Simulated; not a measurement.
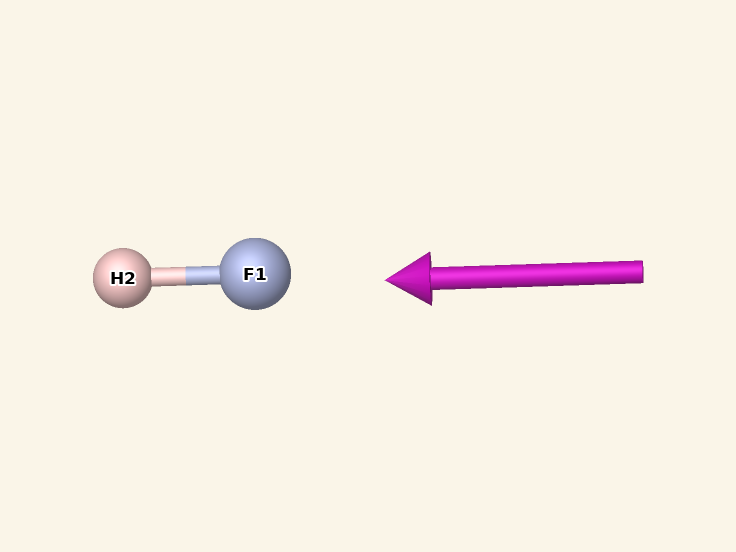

The arrow beside the molecule shows the direction of the dipole moment, from the negative to the positive end (its length means nothing). The geometry was computed by an optimisation with PBE0-D4/def2-TZVP. Level of theory: RKS PBE0-D4/def2-TZVP.

Q: Estimate the dipole moment.

A: 1.93 D; it points from the side of F1 to the side of H2 (the outermost atoms at the two ends).

Run time: the PBE0-D4/def2-TZVP vibrational analysis behind this (2 atoms in its input) needed 2 s on 4 threads of Intel Xeon at 2.5 GHz. The host was shared, and the program was a development build.
